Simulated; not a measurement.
## Single-point calculation, with input and output: AlTlN$_{2}$

- system: AlTlN$_{2}$ (20 atoms in the cell)
- method: DFT, lda+u, plane waves, PAW

The structure was built on a prototype by a generator; it need not be a known phase.

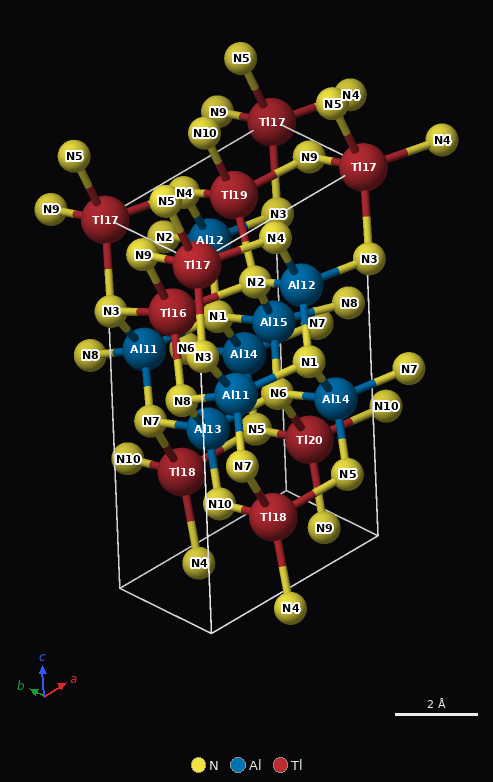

*The structure as given in the input (ball-and-stick view of the cell of the calculation, seen slightly off an axis; bonded neighbours outside the cell are drawn too; atoms are numbered from 1 in the order of the input). An atom can appear more than once, as a periodic image.*

## Input file
```yaml
crystal:
  lattice:
    - [2.378624, 2.382984, 4.742313]
    - [-2.382611, -2.378626, 4.742127]
    - [7.336023, -4.955688, 2.365941]
  atoms:
    - { symbol: "N", position: [0.566125603, 0.8654219917, 0.6004027471] }
    - { symbol: "N", position: [0.5239583739, 0.3479981426, 0.7675925256] }
    - { symbol: "N", position: [0.9656571331, 0.9077411332, 0.7672258351] }
    - { symbol: "N", position: [0.4182028128, 0.903505521, 0.9692253944] }
    - { symbol: "N", position: [0.78296893, 0.9023834697, 0.2346681187] }
    - { symbol: "N", position: [0.6325525813, 0.357661942, 0.43715049] }
    - { symbol: "N", position: [0.1437883444, 0.854149128, 0.430875183] }
    - { symbol: "N", position: [0.0678127668, 0.3526891003, 0.5673484888] }
    - { symbol: "N", position: [0.8940134406, 0.394470969, 0.0017882151] }
    - { symbol: "N", position: [0.2890080409, 0.4009844136, 0.2245421488] }
    - { symbol: Al, position: [0.2002926357, 0.9991504599, 0.5917299883] }
    - { symbol: Al, position: [0.612484394, 0.0010057598, 0.7779183584] }
    - { symbol: Al, position: [0.2907315701, 0.4979874144, 0.4138332031] }
    - { symbol: Al, position: [0.7858754641, 0.9992498392, 0.4253532294] }
    - { symbol: Al, position: [0.7015925253, 0.4960900291, 0.5941930107] }
    - { symbol: Tl, position: [0.1111379739, 0.4982968937, 0.7755109702] }
    - { symbol: Tl, position: [0.9982653988, 0.9928012058, 0.9948403172] }
    - { symbol: Tl, position: [0.3880726209, 0.9948231239, 0.2120620617] }
    - { symbol: Tl, position: [0.4980538531, 0.4966548136, 0.9904471637] }
    - { symbol: Tl, position: [0.8826589204, 0.4971723415, 0.2288628889] }
basis:
  ecutwfc: 420
kpoints:
  mp_grid: { grid: [6, 6, 4] }
hamiltonian:
  xc: lda+u
scf:
  occupations: { method: gaussian, width: 0.1 }
  max_iter: 100
output:
  forces: true
  eigenvalues: true
  stress: true
```

Hardware: 4 threads of AMD EPYC (Zen 5), 16 GiB of memory available, shared host.

Command:
```bash
dft run input.yaml --threads 4 --pin off --max-ram 9216MiB --backend cpu --events-out ev --progress --plain --runs-dir out
```

## What the program printed
```
Error: YAML parse error: error: line 32 column 7: hamiltonian.xc: unknown variant `lda+u`, expected one of `lda`, `lda-pw`, `pw92`, `pbe`, `pbesol`, `rpbe`, `revpbe`, `blyp`, `pbe0`, `revpbe0`, `b3lyp`, `b3lyp5`, `hse06`, `wpbeh`, `hiss`, `lc_wpbe`, `cam_b3lyp`, `hf`, `r2scan`, `r2scanh`, `r2scan0`, `r2scan50`
  --> <input>:32:7
   |
30 |   mp_grid: { grid: [6, 6, 4] }
31 | hamiltonian:
32 |   xc: lda+u
   |       ^ hamiltonian.xc: unknown variant `lda+u`, expected one of `lda`, `lda-pw`, `pw92`, `pbe`, `pbesol`, `rpbe`, `revpbe`, `blyp`, `pbe0`, `revpbe0`, `b3lyp`, `b3lyp5`, `hse06`, `wpbeh`, `hiss`, `lc_wpbe`, `cam_b3lyp`, `hf`, `r2scan`, `r2scanh`, `r2scan0`, `r2scan50`
33 | scf:
34 |   occupations: { method: gaussian, width: 0.1 }
   |
```

## Outcome

| quantity | value |
| --- | --- |
| outcome | refused by the program |
| space group (tolerance 0.01 Å) | P1 (1) |

## Diagnosis

The input was spoiled on purpose: an unknown functional (`hamiltonian.xc`). The program refused the input: “YAML parse error: error: line 32 column 7: hamiltonian.xc: unknown variant `lda+u`, expected one of `lda`, `lda-pw`, `pw92`, `pbe`, `pbesol`, `rpbe`, `revpbe`, `blyp`, `pbe0`, `revpbe0`, `b3lyp`, `b3lyp5`, `hse06`, `wpbeh`, `hiss`, `lc_wpbe`, `cam_b3lyp`, `hf`, `r2scan`, `r2scanh`, `r2scan0`, `r2scan50` --> …”

The run behind this (20 atoms in its input) lasted 0.02 s of wall time on 4 threads of AMD EPYC 9R45 (Zen 5). The machine was shared, and the program was a development build.
